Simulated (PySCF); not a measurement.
# WO$_{2}$Cl: frequency calculation

System: WO$_{2}$Cl, multiplicity 2.
Method: UKS-based PBE0, W def2-TZVP with ECP60, O def2-TZVP, Cl def2-TZVP; non-relativistic Hamiltonian with a scalar-relativistic core potential; density fitting (PySCF 2.14.0).

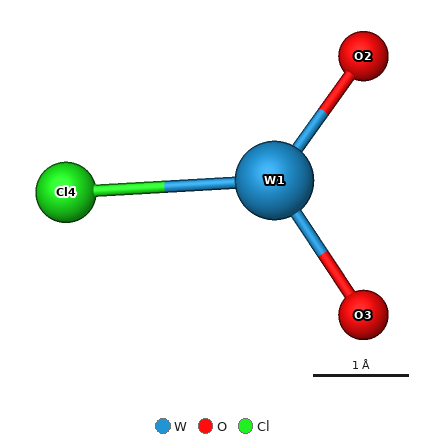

Figure 1. The structure (ball-and-stick view, seen at a tilt; atoms are numbered from 1 in the order of the input). Sticks mark near contacts. Bond lengths as drawn: Cl–W 2.27 Å and O–W 1.70 Å.

Input file
```python
from pyscf import gto, scf, dft
mol = gto.M(atom='''
W     -0.000000    -0.085204    -0.201776
O      1.394921     0.303124    -1.089801
O     -1.394921     0.303124    -1.089801
Cl     0.000000     0.152068     2.055596''',
    basis={'W': 'def2-TZVP', 'O': 'def2-TZVP', 'Cl': 'def2-TZVP'},
    ecp={'W': 'def2-TZVP'},
    charge=0, spin=1)
mf = dft.UKS(mol, xc='PBE0')
mf.grids.atom_grid = (75, 302)
aux = {'W': 'def2-universal-JKFIT', 'O': 'def2-universal-JKFIT', 'Cl': 'def2-universal-JKFIT'}
mf = mf.density_fit(auxbasis=aux)
mf.conv_tol = 1e-09
mf.diis_space = 10
mf.max_cycle = 60
mf.verbose = 4
mf.kernel()
```

The script is an equivalent of the set-up of the self-consistent field. The run itself was carried out by a driver, which started from the orbitals of the step before it where there was one and computed the further properties.

Machine: 4 threads of Arm Neoverse V2, 24 GiB of memory available, shared host.

Launched with:
```bash
OMP_NUM_THREADS=4 python axn.py task.json out
```

Output
```
init E= -677.628409714005
  alpha nocc = 24  HOMO = -0.289789587932086  LUMO = -0.113774889471262
  beta  nocc = 23  HOMO = -0.351256190146223  LUMO = -0.143533822244827
  HOMO = -0.289789587932  LUMO = -0.143533822245  gap/eV = 3.97982
cycle= 1 E= -677.628409713906  delta_E= 9.9e-11  |g|= 1.81e-05  |ddm|= 1.53e-05
  alpha nocc = 24  HOMO = -0.28979221765592  LUMO = -0.113777349783591
  beta  nocc = 23  HOMO = -0.351257867984967  LUMO = -0.143536597832474
  HOMO = -0.289792217656  LUMO = -0.143536597832  gap/eV = 3.97982
cycle= 2 E= -677.628409712926  delta_E= 9.8e-10  |g|= 5.35e-05  |ddm|= 3.59e-05
  alpha nocc = 24  HOMO = -0.289790987993784  LUMO = -0.113776220981891
  beta  nocc = 23  HOMO = -0.351257570285998  LUMO = -0.14353531886506
  HOMO = -0.289790987994  LUMO = -0.143535318865  gap/eV = 3.97982
cycle= 3 E= -677.628409714035  delta_E= -1.11e-09  |g|= 4.33e-06  |ddm|= 2.61e-05
  alpha nocc = 24  HOMO = -0.289790545174595  LUMO = -0.113775873339617
  beta  nocc = 23  HOMO = -0.351256913432322  LUMO = -0.143534911214985
  HOMO = -0.289790545175  LUMO = -0.143534911215  gap/eV = 3.97982
cycle= 4 E= -677.628409714049  delta_E= -1.4e-11  |g|= 5e-07  |ddm|= 3.42e-06
  alpha nocc = 24  HOMO = -0.289790513501512  LUMO = -0.113775882122326
  beta  nocc = 23  HOMO = -0.351256902619376  LUMO = -0.14353492050746
  HOMO = -0.289790513502  LUMO = -0.143534920507  gap/eV = 3.97982
Extra cycle  E= -677.628409714046  delta_E= 2.96e-12  |g|= 5.28e-07  |ddm|= 1.46e-06
converged SCF energy = -677.628409714046  <S^2> = 0.75965431  2S+1 = 2.0096311
```

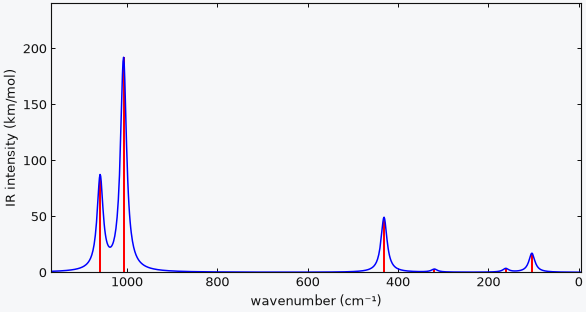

Figure 2. Harmonic infrared spectrum, unscaled: sticks (degenerate modes added up, dark ones marked on the axis) with a Lorentzian envelope of 16 cm⁻¹ full width, scaled to the tallest stick. 6 modes from 104 to 1059 cm⁻¹, none imaginary. The strongest line is at 1008 cm⁻¹ (192 km/mol). All modes, in cm⁻¹ (km/mol): 104 (17.2), 161 (3.2), 319 (2.7), 431 (50), 1008 (192), 1059 (84).

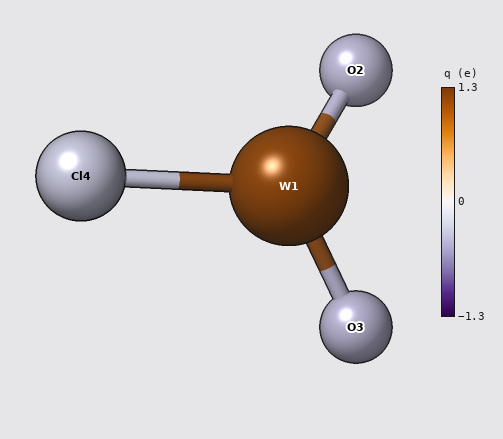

Figure 3. Mulliken charges, as the colour of each atom (ball-and-stick view, seen at a tilt; atoms are numbered from 1 in the order of the input; Mulliken charges depend strongly on the basis). By element: W +1.23, O −0.45 and Cl −0.32 e.

Summary

| quantity | value |
| --- | --- |
| outcome | converged |
| total energy | −677.628410 hartree |
| ⟨S²⟩ | 0.760 |
| zero-point energy | 0.007022 hartree |
| dipole moment | 2.36 D |
| wavenumbers, lowest and highest | 104 and 1059 cm⁻¹ |
| wall time | 98 s (CPU time 5.2 min) |
| peak memory | 1.5 GiB |
